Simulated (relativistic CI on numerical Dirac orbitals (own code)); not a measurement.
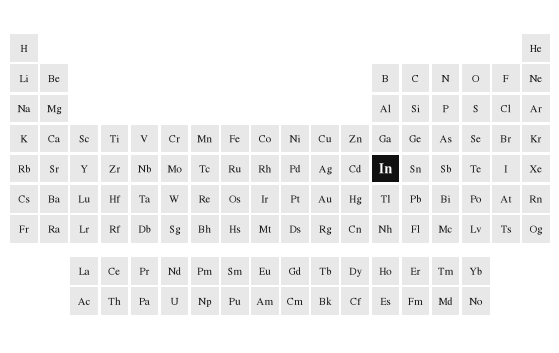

Fig. 1: The place of indium in the periodic table.

Relativistic CI calculation, with input and output: In

In. Level asked for: Dirac-Coulomb-Breit CI, KLI orbitals optimised for each configuration, model QED (radiative potential, 1s self-energy scaled to tabulated hydrogen-like ionisation energies), numerical settings as typed (relativistic CI on numerical Dirac orbitals, in-house).

## The input
```
atom In  Z=49  charge=0  electrons=49
nucleus A=115  rms_radius_fm=4.6156
hamiltonian dirac-coulomb  breit=on  qed=on  c_scale=1
orbitals kli  potential=per-configuration
slater_scale 1
correlation none
mixing on
grid step=0.0125 r_max=201.2
scf mixing=0.4 start=green max_iterations=91 tolerance=2e-08 node_fill=0.05
configurations
  [Kr] 4d10 5s2 5p
  [Kr] 4d10 5s2 5d
  [Kr] 4d10 5s 5p2 6s
end
```

Hardware: 1 CPU thread, shared host.

Launched within a batch (the task file carries these settings):
```bash
python <driver script> task.json out
```

The program writes its results to a structured record and prints no log; tables and figures of this report are taken from that record.

## What the run reported

```
quantity                   value
 outcome  refused by the program
```

## What went wrong

This input holds a deliberate fault: configuration. The program refused the input; the driver noted: configuration [Kr] 4d10 5s 5p2 6s has 50 electrons, the ion has 49.
